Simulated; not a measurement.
**C2H6OSi: one change and its effect**

System: C2H6OSi, SMILES CO[Si]C.
Method of run 1: RKS PBE0-D4/def2-TZVPP.

The geometry comes from this level: PBE0-D4/def2-TZVP. Text and figures count atoms from 1; the logs count them from 0 in places.

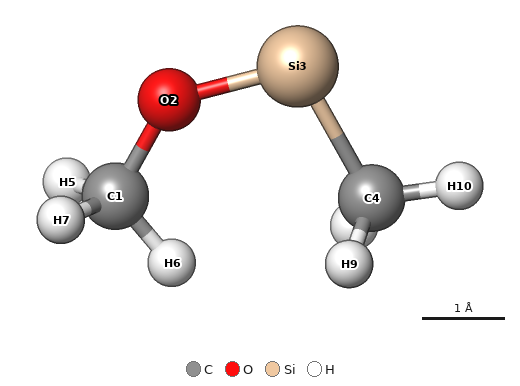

**Figure 1.** The structure (ball-and-stick view, seen at a tilt; atoms are numbered from 1 in the order of the input).

**Input file, run 1**
```yaml
crystal:
  periodic: [false, false, false]
  atoms:
    - {symbol: C, position_ang: [-0.453829, 1.262722, -0.782506]}
    - {symbol: O, position_ang: [0.892924, 1.066726, -0.423503]}
    - {symbol: Si, position_ang: [1.695129, -0.124415, 0.380430]}
    - {symbol: C, position_ang: [0.308438, -1.365034, 0.803308]}
    - {symbol: H, position_ang: [-0.527210, 1.344835, -1.869842]}
    - {symbol: H, position_ang: [-1.097236, 0.445711, -0.445329]}
    - {symbol: H, position_ang: [-0.809578, 2.197605, -0.342366]}
    - {symbol: H, position_ang: [-0.184370, -1.751168, -0.097221]}
    - {symbol: H, position_ang: [-0.467580, -0.912372, 1.432492]}
    - {symbol: H, position_ang: [0.726312, -2.215810, 1.347437]}
basis:
  gaussian: {orbitals: def2-TZVPP}
hamiltonian: {xc: pbe0, dispersion: d4}
output: {orbitals: {seedname: orbitals}}
```

Hardware: 2 CPU threads, shared host.

**Output (run 1)**
```
Functional definition: PBE0
  parameter a = 0.25
  parameter kappa = 0.804
  parameter beta = 0.06672455060314922
  exchange = (1 - a)*pbe_x(kappa = kappa, mu = beta*pi^2/3) + a*exact_x
  correlation = pbe_c(beta = beta)
1156 factors; their error is unknown
mean field evaluation 1: about -12079.8591 eV, gradient 7.0e1 eV
mean field evaluation 2: about -12065.9047 eV, gradient 1.1e2 eV
mean field evaluation 4: about -12089.9006 eV, gradient 5.9e0 eV
mean field evaluation 8: about -12089.9728 eV, gradient 4.3e-2 eV
mean field evaluation 16: about -12089.9852 eV, gradient 3.2e-5 eV
mean field -12089.98515382 eV, -444.2987595166 hartree, gradient 3.2e-5 eV, S^2 0.000000; 0 other end points of the search recorded, 0 dependent functions left out
reference -12089.98518454 eV, -444.2987606456 hartree; 20, 20 occupied and 199, 199 virtual orbitals, 1156 factors
Total energy: -12090.14325147 eV, -444.3045694982 hartree
```

Run 2 used a changed input.

**The two runs side by side**

| quantity | run 1 | run 2 |
| --- | --- | --- |
| outcome | converged | converged |
| total energy (hartree) | −444.304569 | −444.019714 |
| HOMO (eV) | −6.14 | −6.04 |
| LUMO (eV) | −1.51 | −1.37 |
| basis functions | 219 | 90 |
| wall time (shared host) | 3.5 s | 1.3 s |

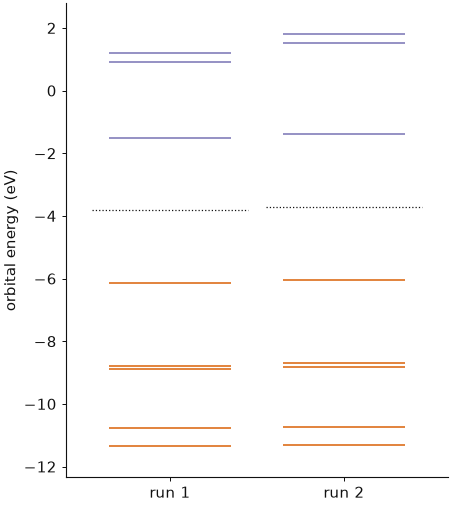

**Figure 2.** The five highest filled and three lowest empty orbital energies of the two runs; the dotted lines part filled from empty levels. The HOMO–LUMO gap is 4.63 eV in run 1 and 4.67 eV in run 2.

Which change of the input explains these differences?

The change (lines with − go, lines with + come):
```diff
-  gaussian: {orbitals: def2-TZVPP}
+  gaussian: {orbitals: def2-SVP}
```

The total energy of run 2 is 178.7 kcal/mol higher, which measures the change of settings and not a stability. The HOMO goes from −6.14 to −6.04 eV. The LUMO goes from −1.51 to −1.37 eV. The basis functions go from 219 to 90.

**Output (run 2)**
```
Functional definition: PBE0
  parameter a = 0.25
  parameter kappa = 0.804
  parameter beta = 0.06672455060314922
  exchange = (1 - a)*pbe_x(kappa = kappa, mu = beta*pi^2/3) + a*exact_x
  correlation = pbe_c(beta = beta)
1003 factors; their error is unknown
mean field evaluation 1: about -12074.6176 eV, gradient 5.8e1 eV
mean field evaluation 2: about -12065.8895 eV, gradient 8.6e1 eV
mean field evaluation 4: about -12082.1493 eV, gradient 3.7e0 eV
mean field evaluation 8: about -12082.2338 eV, gradient 3.4e-2 eV
mean field -12082.23384247 eV, -444.0139040785 hartree, gradient 2.8e-5 eV, S^2 0.000000; 0 other end points of the search recorded, 0 dependent functions left out
reference -12082.23386869 eV, -444.0139050423 hartree; 20, 20 occupied and 70, 70 virtual orbitals, 1003 factors
Total energy: -12082.39193562 eV, -444.0197138948 hartree
```
